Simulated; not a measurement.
# From PBEsol to G0W0: WTe2/WTe2/WTe2 (multilayer of trigonal-prismatic sheets), part 2 of 2

Aim: the quasiparticle gap of WTe2/WTe2/WTe2 (multilayer of trigonal-prismatic sheets), starting from PBEsol.

PBEsol, then G0W0 on it, plane waves, PAW. Known limits of the many-body steps: not at the basis limit; coarse mesh for a sheet; no spin-orbit coupling.

So far. Step 2 (The PBEsol band structure): The gap is indirect, with the least direct gap 0.47 eV higher.

## Step 3: G0W0 on the 9×9×1 mesh

Now the one-shot GW correction: screening in the RPA, then the self-energy of the levels asked for.

This step: G0W0 on PBEsol, plane waves, PAW.

input.yaml reads:

```yaml
crystal:
  lattice:
    - [3.4405640781, 0.0, 0.0]
    - [-1.720282039, 2.979615895, 0.0]
    - [0.0, 0.0, 57.3]
  atoms:
    - { symbol: W, position: [0.3333333333, 0.6666666667, 0.3832128411] }
    - { symbol: Te, position: [0.6666666667, 0.3333333333, 0.4151189316] }
    - { symbol: Te, position: [0.6666666667, 0.3333333333, 0.3513639983] }
    - { symbol: W, position: [0.6666666667, 0.3333333333, 0.5] }
    - { symbol: Te, position: [0.3333333333, 0.6666666667, 0.5318395953] }
    - { symbol: Te, position: [0.3333333333, 0.6666666667, 0.4681604047] }
    - { symbol: W, position: [0.3333333333, 0.6666666667, 0.6167871589] }
    - { symbol: Te, position: [0.6666666667, 0.3333333333, 0.6486360017] }
    - { symbol: Te, position: [0.6666666667, 0.3333333333, 0.5848810684] }
  periodic: [true, true, false]
kpoints:
  mp_grid: { grid: [9, 9, 1] }
hamiltonian:
  xc: pbesol
scf:
  occupations: { method: fixed }
  convergence: { dr2_threshold: 1.0e-10 }
gw:
  n_empty_bands: 781
  ecut_chi: 70.0
  qp_bands: [v3, c3]
  qp_kpoints: band_edges
  screening: { model: contour_deformation }
```

On the command line:

```sh
$ dft run input.yaml --threads 3 --pin off --max-ram 92160MiB --backend cuda --events-out ev --progress --plain --runs-dir out --devices 1 --max-vram 13GiB
```

Numbers of over 12 decimals in the logs are rounded to 6 here.

The program printed:

```text
GPUs: using 1 of 1 available (devices: 1).
[...]
GPU FFT provider: cuFFT
GPU libraries: cuBLAS 13.8.2, cuFFT 12.4.0, cuSOLVER 12.3.4
Crystal: 9 atoms, lattice volume = 587.414 Å³
Basis set: ecut = 420 eV, 11435 PW (Γ)
Bands: 83, of which v1, the nominal top of the filled ones, is band 69 counted from 1 (68 counted from 0)
Symmetry: 12 space group operations
[...]
k-points: 12 of 81 (time reversal used)
[...]
GPU buffer pool allocated for 221184 grid points (all kernels)
[...]
SCF iter   1: F=—  HF=-72179.359179 eV  |F-HF|=—  |Δ(HF+E_count)|=         —  Δρ=2.93e-3  dr2=7.11e-2  ethr=1.77e-3  ⟨swp⟩=7.2  Hψ=4517  notcnv=0  defer=131
[...]
SCF iter  13: F=-72179.359290 eV  HF=-72179.359290 eV  |F-HF|=6.84e-10  |Δ(HF+E_count)|=   1.02e-9  Δρ=4.87e-8  dr2=5.64e-11  ethr=1.00e-12  ⟨swp⟩=21.2  Hψ=7166  notcnv=0
SCF 1 converged in 13 iterations: F = -72179.359290 eV  dr2 = 5.64e-11
[...]
NSCF: frozen V_eff on 12 k-points
the band table was solved once the SCF had ended and its energy, with any forces and stress, was formed, with the checks that follow a solve (5374 applications of the Hamiltonian). They found nothing against the state; the energy, forces and stress were not computed again (output.eigenvalues in the input reference)
[...]
WARN: eigensolver did not converge (k=0): 2 band(s) unlocked after 6 eigensolves, warm-restarted (20 sweeps on the last) at ethr=1.55e-11 eV (storage-precision floor; scheduled 1.00e-12 eV) (lowest unlocked band 853, counted from 0; max residual 2.31e-4 eV among the unlocked bands, 2.31e-4 eV over every band; other slots of this pass that fall short are told together in one closing line; warning suppressed until the next SCF loop or pass starts)
G₀W₀ screening: q 1/12
[... further progress lines ...]
[...]
SCF converged after 13 iterations
Free energy (F): -72179.359290 eV
[...]
Internal energy: -72179.359290 eV  (E = F + TS)
E sigma→0 (E₀):  -72179.359290 eV
Fermi energy:    -4.518360 eV
[...]
--- Band table (eV; the first three rows and the last of 12) ---
  k-point 0: bands = [... 65 lower, -5.4337, -5.4337, -4.6030, -4.5184, -1.4421 (-1.4421°), -1.4421 (-1.4421°), -1.3882 (-1.3882°), -1.3882 (-1.3882°), ... 10 higher]
  k-point 1: bands = [... 65 lower, -5.5219, -5.5208, -4.7354, -4.6631, -1.9853, -1.9430, -1.9208, -1.9055, ... 10 higher]
  k-point 2: bands = [... 65 lower, -5.7816, -5.7260, -5.4879, -5.4094, -3.0794, -2.8917, -2.6429, -2.3659, ... 10 higher]
  k-point 11: bands = [... 65 lower, -6.6055, -4.9638, -4.7868, -4.5856, -3.3930, -3.3347, -3.3209, -3.3200, ... 10 higher]
  ° read free of the cell's end (the report's vacuum.weakly_bound_levels)
--- G₀W₀: contour deformation, 7 samples at zero and on the imaginary axis and 2 off it, 81 q-points, 781 empty bands' worth ---
  eigenvalues of the whole cell's RPA ε∞ on this k-mesh (on a slab, of 1 + 4πα/V) = 1.3236, 7.4502, 7.4502; static W/v taken at q = 0 is 0.256597
  band pass: the eigensolver left bands unlocked in 1 slot; of largest residual, k=0: 1 band unlocked, the lowest band 854 (counted from 1), max residual 2.31e-4 eV over all its bands; `*` marks the rows of those k-points, and any row can be off: every row's sums read bands of every k-point
  bands read: the sum over 850 bands ends inside a degenerate multiplet in 1 slot, whose members it reads at an even weight; the widest, k=0: bands 850 to 851 (counted from 1) at 1/2 each
  gw.qp_kpoints: band_edges: 10 of 12 stored k-points solved, in 1 pass; an edge of the gap read off the rows below is read off those points alone
    valence top: of the k-points left out ik 5 came nearest to being solved in a further pass, in band 69 (counted from 1, as in the quasiparticle table): it holds the edge there only if its correction is more favourable than any solved in that band by at least 0.518 eV; those differ by 0.189 eV
    conduction bottom: of the k-points left out ik 2 came nearest to being solved in a further pass, in band 70 (counted from 1, as in the quasiparticle table): it holds the edge there only if its correction is more favourable than any solved in that band by at least 0.584 eV; those differ by 0.129 eV
    ik  band        ε_KS         Σx   Σc(E_QP)       V_xc       Z   E_QP_lin       E_QP  E_QP is
     0    67     -5.4337   -19.7649     1.0013   -18.8849  0.7411    -5.3128    -5.3125  root *
     0    68     -4.6030   -17.6055     0.6767   -16.9446  0.7568    -4.5873    -4.5873  root *
     0    69     -4.5184   -18.4440     0.3967   -18.1718  0.7474    -4.3941    -4.3938  root *
     0    70     -1.4421   -12.7847    -3.8163   -17.0650  0.7431    -0.9714    -0.9782  root *
     0    71     -1.4421   -12.7847    -3.8163   -17.0650  0.7431    -0.9714    -0.9782  root *
     0    72     -1.3882   -12.7723    -3.8363   -17.0612  0.7362    -0.9297    -0.9358  root *
     1    67     -5.5208   -17.9450     1.1554   -16.7484  0.7427    -5.5620    -5.5620  root
     1    68     -4.7354   -18.3056     0.5605   -17.8400  0.7479    -4.6406    -4.6404  root
     1    69     -4.6631   -17.4302     0.7817   -16.6361  0.7611    -4.6755    -4.6755  root
     1    70     -1.9853   -12.6826    -3.8129   -16.9326  0.7355    -1.5413    -1.5481  root
     1    71     -1.9430   -12.6482    -3.7924   -16.9141  0.7398    -1.4618    -1.4696  root
     1    72     -1.9208   -12.7320    -3.8028   -16.9976  0.7386    -1.4505    -1.4581  root
     3    67     -5.4521   -17.6544     1.2117   -16.3967  0.7477    -5.4980    -5.4979  root
     3    68     -5.3157   -17.8615     1.1270   -16.7022  0.7447    -5.3480    -5.3480  root
     3    69     -5.2266   -18.0139     1.0499   -16.9584  0.7476    -5.2323    -5.2323  root
     3    70     -3.2046   -13.6044    -3.7064   -17.7634  0.7400    -2.7468    -2.7520  root
     3    71     -3.0015   -13.4388    -3.7805   -17.6788  0.7359    -2.5357    -2.5421  root
     3    72     -2.7473   -13.4303    -3.8737   -17.7659  0.7359    -2.2791    -2.2854  root
     4    67     -5.2614   -16.6731     1.1581   -15.4057  0.7599    -5.3710    -5.3708  root
     4    68     -5.0470   -16.8678     1.0671   -15.7065  0.7581    -5.1413    -5.1411  root
     4    69     -4.8813   -17.0411     0.9819   -15.9952  0.7625    -4.9454    -4.9453  root
     4    70     -2.7917   -13.5515    -3.9760   -17.9931  0.7328    -2.3196    -2.3262  root
     4    71     -2.7155   -15.9876    -4.1445   -20.6757  0.7165    -2.1620    -2.1719  root
     4    72     -2.6700   -15.9115    -4.1466   -20.6064  0.7133    -2.1110    -2.1218  root
     6    67     -5.4040   -18.4271     1.0370   -17.4355  0.7325    -5.3587    -5.3586  root
     6    68     -5.2875   -18.4990     0.9856   -17.5553  0.7333    -5.2457    -5.2457  root
     6    69     -5.2218   -18.5368     0.9346   -17.6576  0.7379    -5.1664    -5.1663  root
     6    70     -3.6012   -13.1853    -3.2487   -16.8378  0.7507    -3.1942    -3.1974  root
     6    71     -3.3101   -13.1635    -3.3944   -16.9882  0.7460    -2.8754    -2.8797  root
     6    72     -2.9906   -13.2423    -3.6235   -17.3117  0.7427    -2.5394    -2.5448  root
     7    67     -5.2835   -17.1798     0.9131   -16.2504  0.7430    -5.2998    -5.2998  root
     7    68     -5.1488   -17.3640     0.8749   -16.4759  0.7415    -5.1620    -5.1620  root
     7    69     -5.0460   -17.4990     0.8273   -16.6781  0.7463    -5.0396    -5.0396  root
     7    70     -3.3547   -13.9826    -3.5457   -17.9799  0.7411    -2.8986    -2.9032  root
     7    71     -3.0927   -13.8270    -3.6570   -17.9437  0.7368    -2.6272    -2.6330  root
     7    72     -2.7456   -14.0748    -3.8592   -18.4065  0.7306    -2.2664    -2.2732  root
     8    67     -5.3149   -16.2776     0.8739   -15.3407  0.7464    -5.3780    -5.3779  root
     8    68     -5.0785   -16.7526     0.7985   -15.9138  0.7447    -5.1188    -5.1187  root
     8    69     -4.9032   -17.1243     0.7090   -16.4146  0.7490    -4.9039    -4.9039  root
     8    70     -2.8032   -15.3920    -4.0548   -19.9646  0.7208    -2.2771    -2.2856  root
     8    71     -2.7196   -15.4522    -4.1075   -20.0850  0.7157    -2.1847    -2.1943  root
     8    72     -2.6483   -15.2573    -4.1847   -19.9551  0.7171    -2.1257    -2.1352  root
     9    67     -5.2967   -17.7464     0.8103   -16.9847  0.7334    -5.2482    -5.2481  root
     9    68     -5.1737   -17.8503     0.7650   -17.1305  0.7326    -5.1286    -5.1285  root
     9    69     -5.0758   -17.9053     0.7151   -17.2483  0.7378    -5.0176    -5.0176  root
     9    70     -3.6825   -13.5634    -3.2269   -17.1978  0.7488    -3.2718    -3.2750  root
     9    71     -3.3460   -13.4912    -3.3775   -17.2964  0.7458    -2.9141    -2.9183  root
     9    72     -2.8823   -13.4457    -3.6468   -17.5418  0.7398    -2.4272    -2.4330  root
    10    67     -5.2056   -16.8842     0.6276   -16.2781  0.7370    -5.1841    -5.1841  root
    10    68     -5.0231   -17.1959     0.5285   -16.7058  0.7349    -4.9848    -4.9847  root
    10    69     -4.8636   -17.4918     0.4111   -17.1572  0.7384    -4.7871    -4.7870  root
    10    70     -3.1764   -14.5468    -3.6601   -18.6744  0.7348    -2.7033    -2.7090  root
    10    71     -3.1287   -12.9356    -3.5264   -16.8824  0.7511    -2.7040    -2.7082  root
    10    72     -2.9269   -14.3689    -3.8078   -18.6591  0.7298    -2.4375    -2.4446  root
    11    67     -4.9638   -16.8710     0.4119   -16.4946  0.7385    -4.9283    -4.9283  root
    11    68     -4.7868   -17.1264     0.2822   -16.8983  0.7360    -4.7328    -4.7328  root
    11    69     -4.5856   -17.5869     0.1457   -17.5486  0.7379    -4.4783    -4.4781  root
    11    70     -3.3930   -12.4004    -3.3601   -16.1491  0.7579    -3.0014    -3.0044  root
    11    71     -3.3347   -15.0074    -3.6821   -19.1950  0.7343    -2.8233    -2.8292  root
    11    72     -3.3209   -15.0050    -3.6919   -19.2138  0.7286    -2.7974    -2.8041  root
```

Wall time 3.4 min (1 × NVIDIA H100 80GB HBM3 (shared by 6 runs) with 3 threads of AMD EPYC 7R13 (Zen 3), shared host); peak memory 4.8 GiB; 5.5 min of CPU time.

This step gave:

```
bands summed                                 : 850
plane waves in the screening matrix          : 817
q-points in the mesh                         : 81
G0W0 gap on the mesh                         : 1.119 eV
k of the valence top                         : 0, 0, 0
k of the conduction bottom                   : 0.2222, 0.2222, 0
starting gap on the mesh                     : 0.8358 eV
Z at the valence top                         : 0.7474
Z at the conduction bottom                   : 0.7488
least direct G0W0 gap on the computed points : 1.474 eV
```

The gap on the mesh goes from 0.84 eV to 1.12 eV, a correction of +0.28 eV. Between the two edge states, bare exchange in place of the xc potential would open the gap by 3.91 eV, and correlation takes back 3.62 eV. The start differs from the 0.72 eV found before because this mesh misses an edge.

Limits: finite bands, cutoff and mesh; coarse mesh for a sheet; no spin-orbit coupling. v1 is the top filled band, c1 the lowest empty one. The levels before and after the correction (eV, zero at the valence-band top of each column):

```tsv
	conduction bottom	valence top
Kohn-Sham	0.84	0.00
G0W0	1.12	0.00
```

```tsv
	level	occupation	energy (eV)
Kohn-Sham	Γ v3	2	-0.915
Kohn-Sham	Γ v2	2	-0.085
Kohn-Sham	Γ v1	2	0.000
Kohn-Sham	Γ c1-c2	0	3.076
Kohn-Sham	Γ c3	0	3.130
Kohn-Sham	(0.222 0.222 0) v3	2	-0.778
Kohn-Sham	(0.222 0.222 0) v2	2	-0.655
Kohn-Sham	(0.222 0.222 0) v1	2	-0.557
Kohn-Sham	(0.222 0.222 0) c1	0	0.836
Kohn-Sham	(0.222 0.222 0) c2	0	1.172
Kohn-Sham	(0.222 0.222 0) c3	0	1.636
G0W0	Γ v3	2	-0.919
G0W0	Γ v2	2	-0.194
G0W0	Γ v1	2	0.000
G0W0	Γ c1-c2	0	3.416
G0W0	Γ c3	0	3.458
G0W0	(0.222 0.222 0) v3	2	-0.854
G0W0	(0.222 0.222 0) v2	2	-0.735
G0W0	(0.222 0.222 0) v1	2	-0.624
G0W0	(0.222 0.222 0) c1	0	1.119
G0W0	(0.222 0.222 0) c2	0	1.475
G0W0	(0.222 0.222 0) c3	0	1.961
```

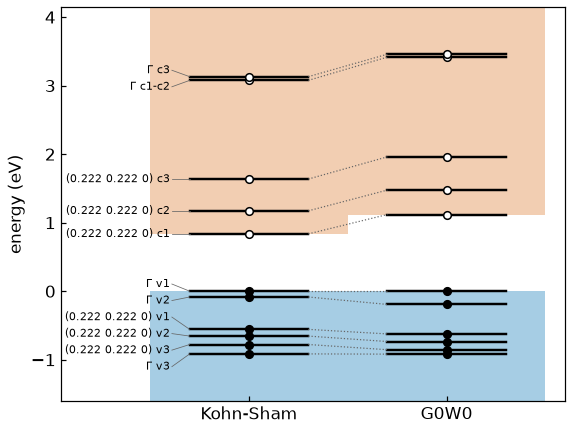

Levels before and after the correction. Shaded: valence and conduction bands. Filled marks are occupied levels, open marks empty ones.

How the two edges are built up, in eV (the quasiparticle level is the starting level plus Σx plus Σc less Vxc):

```tsv
run	edge	start	Σx	Σc	Vxc	Z	QP
G0W0	valence top	-4.52	-18.44	0.40	-18.17	0.75	-4.39
G0W0	conduction bottom	-3.68	-13.56	-3.23	-17.20	0.75	-3.27
```

The mesh misses an edge: the PBEsol gap is 0.84 eV on it and 0.72 eV over path and its own mesh together. Taking the shift of +0.28 eV as rigid gives 1.01 eV for the zone.

## Step 4: What spin-orbit coupling does to the gap

Spin-orbit coupling can split or shift the edges; a non-collinear run measures by how much.

This step: DFT, PBEsol with spin-orbit coupling, plane waves, PAW.

input.yaml, the sections that differ from step 3:

```yaml
kpoints:
  mp_grid: { grid: [6, 6, 1] }
  band_path:
    path:
      - [0.0, 0.0, 0.0]
      - [0.5, 0.0, 0.0]
      - [0.3333333333, 0.3333333333, 0.0]
      - [0.2, 0.2, 0.0]
    npoints: 1
scf:
  occupations: { method: fermi_dirac, width: 0.02 }
  n_extra_bands: 14
magnetization:
  noncollinear: true
  spin_orbit: true
output:
  eigenvalues: true
# crystal, hamiltonian: as in step 3
# gw: removed
```

The program printed:

```text
[...]
GPUs: using 1 of 1 available (devices: 1).
[...]
non-collinear run that drives no moment, with spin-orbit: no starting moment large enough to seed its density (crystal.atoms[].spin), no starting occupations that ask for one, no magnetisation constraint and no magnetic field, so the semilocal B_xc is pinned to zero
[...]
GPU FFT provider: cuFFT
GPU libraries: cuBLAS 13.8.2, cuFFT 12.4.0, cuSOLVER 12.3.4
Crystal: 9 atoms, lattice volume = 587.414 Å³
Basis set: ecut = 420 eV, 11435 PW (Γ)
Bands: 152, of which v1, the nominal top of the filled ones, is band 138 counted from 1 (137 counted from 0)
Symmetry: 12 space group operations + 12 with time reversal
[...]
k-points: 7 of 36 (time reversal used)
Projection manifold: j_resolved (fully-relativistic pseudo-atomic orbitals)
[...]
GPU buffer pool allocated for 221184 grid points (all kernels)
[...]
SCF iter   1: F=—  HF=-72269.101161 eV  |F-HF|=—  |Δ(HF+E_count)|=         —  Δρ=1.88e-2  dr2=8.77e0  dr2_m=0.00e0 (ungated)  ethr=3.10e-3  |M|=0.00e0 ∫|m|=0.00e0 μB  |m|>n=0.0e0 m-floor=0.0e0 τ_xc=0.0e0  β_m=0.30  ⟨swp⟩=11.1  Hψ=6928  notcnv=0
[...]
spin=Noncollinear: Resta preconditioning applied to the charge; magnetization (m_x, m_y, m_z) channels mix plain (no charge-response kernel on spin).
SCF iter   2: F=—  HF=-72267.960589 eV  |F-HF|=—  |Δ(HF+E_count)|=    1.14e0  Δρ=1.26e-2  dr2=1.37e0  dr2_m=0.00e0 (ungated)  ethr=3.10e-3  |M|=0.00e0 ∫|m|=0.00e0 μB  |m|>n=0.0e0 m-floor=0.0e0 τ_xc=0.0e0  β_m=0.38  ⟨swp⟩=3.4  Hψ=1631  notcnv=0  defer=49
[...]
SCF iter  13: F=-72267.594878 eV  HF=-72267.594878 eV  |F-HF|=4.71e-9  |Δ(HF+E_count)|=   1.09e-8  Δρ=7.84e-7  dr2=1.12e-8  dr2_m=0.00e0 (ungated)  ethr=7.25e-11  |M|=0.00e0 ∫|m|=0.00e0 μB  |m|>n=0.0e0 m-floor=0.0e0 τ_xc=0.0e0  ⟨swp⟩=3.3  Hψ=2187  notcnv=0
SCF 1 converged in 13 iterations: F = -72267.594878 eV  dr2 = 1.12e-8
[...]
concurrent solve slots: 2 of 3 are kept, ahead of what memory takes: no pass of the eigensolver takes more rounds on 2
[...]
SCF converged after 13 iterations
Magnetization: |M| = 0.0000 μB,  M = (+0.0000, +0.0000, +0.0000) μB
Absolute magnetization: 0.0000 μB (∫|m|)
  site 0: m = (+0.0000, +0.0000, +0.0000) μB, |m| = 0.0000 μB  (R = 1.11 Å)
  site 1: m = (+0.0000, +0.0000, +0.0000) μB, |m| = 0.0000 μB  (R = 1.11 Å)
  site 2: m = (+0.0000, +0.0000, +0.0000) μB, |m| = 0.0000 μB  (R = 1.11 Å)
  site 3: m = (+0.0000, +0.0000, +0.0000) μB, |m| = 0.0000 μB  (R = 1.11 Å)
  site 4: m = (+0.0000, +0.0000, +0.0000) μB, |m| = 0.0000 μB  (R = 1.11 Å)
  site 5: m = (+0.0000, +0.0000, +0.0000) μB, |m| = 0.0000 μB  (R = 1.11 Å)
  site 6: m = (+0.0000, +0.0000, +0.0000) μB, |m| = 0.0000 μB  (R = 1.11 Å)
  site 7: m = (+0.0000, +0.0000, +0.0000) μB, |m| = 0.0000 μB  (R = 1.11 Å)
  site 8: m = (+0.0000, +0.0000, +0.0000) μB, |m| = 0.0000 μB  (R = 1.11 Å)
Free energy (F): -72267.594878 eV
[...]
Internal energy: -72267.594878 eV  (E = F + TS)
E sigma→0 (E₀):  -72267.594878 eV
Fermi energy:    -4.037151 eV
[...]
--- Band table (eV; the first three rows and the last of 7) ---
  k-point 0: bands = [... 134 lower, -4.5403, -4.5403, -4.3911, -4.3911, -1.7898 (-1.7898°), -1.7898 (-1.7898°), -1.7182 (-1.7182°), -1.7182 (-1.7182°), ... 10 higher]
  k-point 1: bands = [... 134 lower, -4.9762, -4.9762, -4.9255, -4.9255, -2.5915, -2.5915, -2.4656, -2.4656, ... 10 higher]
  k-point 2: bands = [... 134 lower, -5.2361, -5.2361, -5.1472, -5.1472, -3.1718, -3.1718, -2.9784, -2.9784, ... 10 higher]
  k-point 6: bands = [... 134 lower, -4.9668, -4.5430, -4.4805, -4.4117, -3.5349, -3.5160, -3.3960, -3.3141, ... 10 higher]
  ° read free of the cell's end (the report's vacuum.weakly_bound_levels)
```

It took 16 s on 1 × NVIDIA H100 80GB HBM3 (shared by 6 runs) with 3 threads; peak memory 1.3 GiB; 12 s of CPU time.

This step gave:

```
gap                             : 0.6055 eV
valence top at                  : Γ
conduction bottom at            : k = (0.200, 0.200, 0.000)
least direct gap                : 0.8768 eV
cell height                     : 57.3 Å
thickness between outer atoms   : 17.03 Å
ionisation potential (top face) : 4.391 eV
electron affinity (top face)    : 3.786 eV
```

The gap stands −0.12 eV against PBEsol.

With spin-orbit coupling the PBEsol gap goes from 0.724 eV to 0.606 eV, a change of −0.118 eV, read at the same corners and edge points and on the mesh. Added to the G0W0 gap, 1.007 eV (1.119 eV on the mesh, less 0.112 eV for edges off it), it gives 0.888 eV.

## Step 5: Results

| Property | Result |
| --- | --- |
| PBEsol gap | 0.72 eV, indirect |
| G0W0 gap on the mesh | 1.12 eV, from k = Γ to k = (0.222, 0.222, 0.000) |
| G0W0 gap over the zone (rigid shift) | 1.01 eV |
| with the spin-orbit change | 0.89 eV |
| GW settings | 9×9×1 mesh, 781 empty bands, screening to 70 eV |
| known limits | not at the basis limit; coarse mesh for a sheet |

G0W0 changes the gap by +0.28 eV, from 0.84 eV to 1.12 eV on the mesh: the valence edge shifts by +0.12 eV and the conduction edge by +0.41 eV on the run's own scale; in a sheet such absolute shifts are far from their band limit. Z is 0.75 and 0.75 at the edges, as usual for well-defined quasiparticles. The GW step took 3.4 min, about 24 times the 8.5 s of the PBEsol step. The run is at finite bands, cutoff and mesh; with a second rung (381 bands and 38 eV gave 1.05 eV, 850 bands and 70 eV 1.12 eV), a line in one over the bands estimates the limit at 1.17 eV on this mesh. The mesh in the plane is coarse for a sheet; gap and any exciton binding can still move on denser ones.

[Paths, hosts, dates, memory and timing lines, banners, echoed tables and standing remarks are left out of the program output.]

[Logs are printed without paths, hosts, clocks, repeated set-up lines and the standing remarks that a program may print on its own settings, such as how far it seeks lower states.]

[Runs of the session that timed out or met a known fault of the program may be left out.]

[Cells called generated may have been cut or substituted from an entry of the Crystallography Open Database or the Materials Project.]

[Hosts, paths, dates, database ids (printed as entryN), source tags and the programs' standing remarks are cut or masked in the printed files.]
